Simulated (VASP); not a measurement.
# Bands of H-terminated Si(111) along high-symmetry lines, by element

H-terminated Si(111) as a slab 13 Å thick, with a = 3.867 Å in the plane. Computed with PBE in VASP (a plane-wave cutoff of 320 eV and 9 × 9 × 1 k-points). The size of the dots shows how much of each state lies on each element, as shares of the weight projected on atoms.

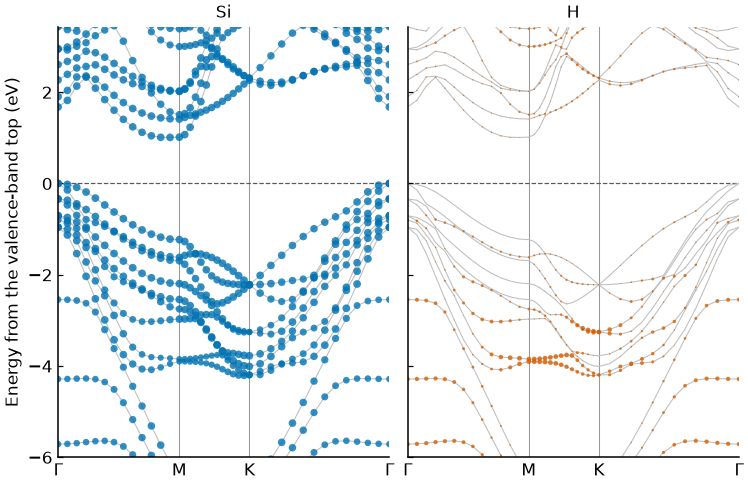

At the valence-band top, at Γ, nearly all of the weight lies on Si. At the conduction-band bottom, between M and Γ (about 8 % of the way from M), nearly all of the weight lies on Si. On the lines shown, the highest filled state is at Γ, the lowest empty one between M and Γ (about 8 % of the way from M). That makes an indirect gap of 1.01 eV. Vertical transitions start at 1.68 eV, at Γ. A slab this thin needn't have the gap of the bulk.

Run time: 36 s on 4 MPI ranks of AMD EPYC 7R43 (Zen 3), shared host (VASP, SCF and bands, PBE, Si4H, 10 atoms, k-mesh 9×9×1, cutoff 320 eV).
